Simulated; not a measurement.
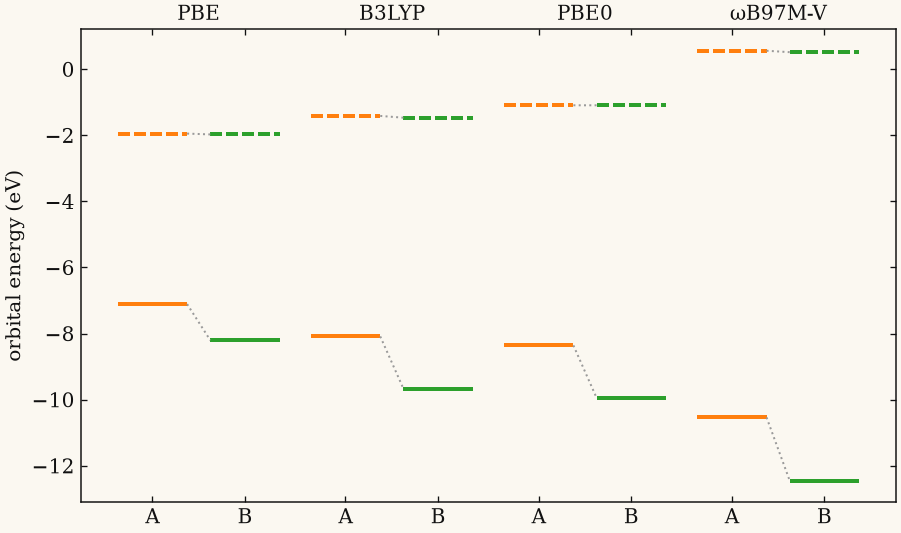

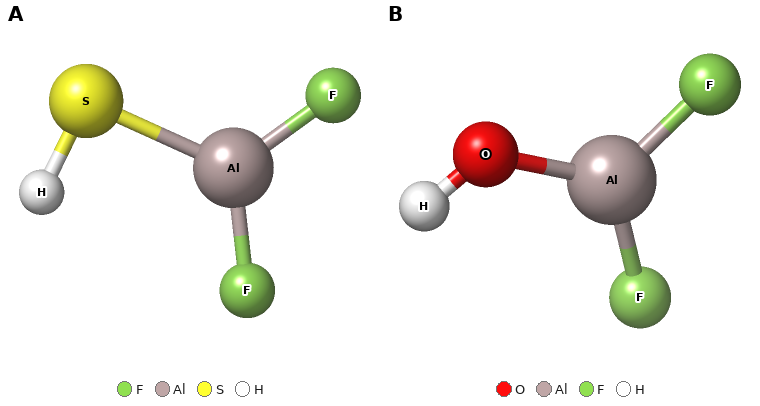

One change: A, AlHSF₂ (SMILES [F][Al]([F])[SH]), becomes B, AlHOF₂ (SMILES [OH][Al]([F])[F]). SH on Al is replaced by OH. HOMO (solid) and LUMO (dashed) computed in def2-TZVPP at PBE0-D4/def2-TZVP geometries, both minima by their frequencies, gas phase. Empty levels above zero depend strongly on the basis.

> What does the change do to HOMO and LUMO?

PBE: the HOMO falls by 1.09 eV, the LUMO falls by 0.03 eV, and the separation goes from 5.16 to 6.23 eV. B3LYP: the HOMO falls by 1.58 eV, the LUMO falls by 0.05 eV, and the separation goes from 6.67 to 8.20 eV. PBE0: the HOMO falls by 1.59 eV, the LUMO hardly moves, and the separation goes from 7.27 to 8.85 eV. ωB97M-V: the HOMO falls by 1.92 eV, the LUMO falls by 0.04 eV, and the separation goes from 11.10 to 12.97 eV.

> Do the functionals agree on the effect?

They agree on the direction for both levels; the HOMO shift lies between −1.92 and −1.09 eV and the LUMO shift between −0.05 and 0.00 eV, while the separations themselves differ by up to 6.7 eV between functionals.
